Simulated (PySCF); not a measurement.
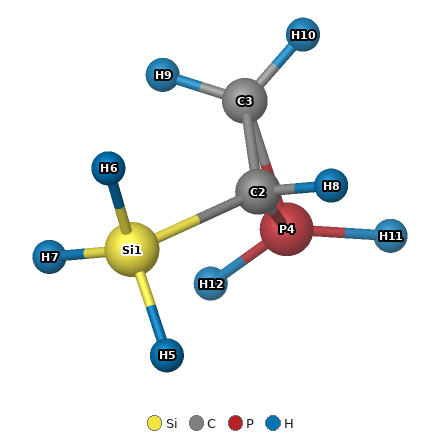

C₂H₈PSi⁺, SMILES [SiH3][C@@H]1C[PH2+]1. Vertical core-electron binding energies by ΔSCF (SCAN, pcX-2 on the ionised atom, pcseg-1 elsewhere, spin-free X2C; PySCF 2.14.0, at a GFN2-xTB geometry (no frequency check)), gas phase, against the vacuum level. One atom of each kind was ionised; within a panel, areas follow the number of like atoms and 2j + 1 (2p levels are split by first-order spin-orbit coupling, an approximation), Gaussians of 1.0 eV full width. Only the regions named are shown. Lines closer than the width merge in the curve.

Predict the P 2p photoelectron lines.

```tsv
level	atoms	binding energy (eV)
P 2p1/2	P4	144.7
P 2p3/2	P4	143.8
```

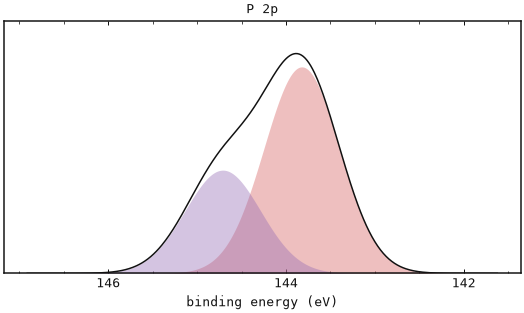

Note: the tight-binding geometry is rougher than a DFT one and adds to the error.

Cost: the PySCF run behind this (12 atoms in its input) took 1.9 min of wall time on one thread (processor not recorded).
